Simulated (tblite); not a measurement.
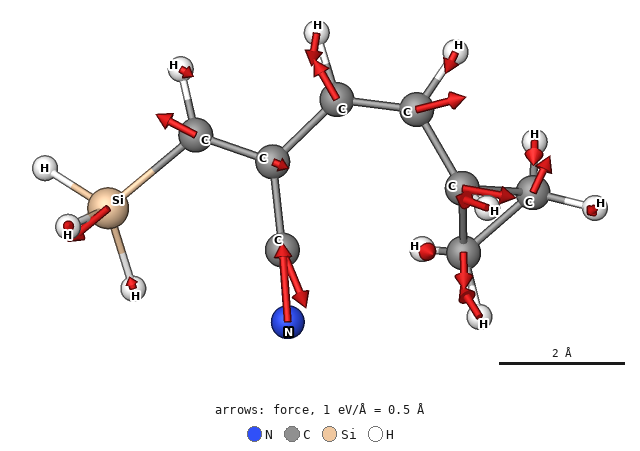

Starting geometry of C8H11NSi with the computed forces as red arrows. A ball-and-stick model, seen face on.

Method: GFN2-xTB geometry optimisation, gas phase in tblite. 

**Is this structure relaxed? If not, where do the atoms go?**

It isn't relaxed: the largest force vector, on the N atom, is 2.63 eV/Å. The final displacements have little in common with the starting forces (cosine between the two patterns 0.12). An H atom moves most after the best rigid fit: 2.44 Å. Largest moves by element: H 2.44 Å, C 1.27 Å, Si 0.61 Å, N 0.33 Å. Near-neighbour distances that change, for instance: C–Si 1.833 → 1.883 Å, C–H 1.126 → 1.079 Å, C–C 1.307 → 1.339 Å, C–C 1.326 → 1.352 Å. Bond angles that change, for instance: C–C–C 110.4° → 118.4°, C–C–H 109.2° → 116.4°, C–C–H 122.6° → 116.6°. Among other motions, torsion angles change about C–C by about 95°, C–Si by about 25°. After 208 geometry steps the energy has fallen by 0.784 eV. Cost: 1.7 s on 1 thread of Arm Neoverse V2 (shared host).
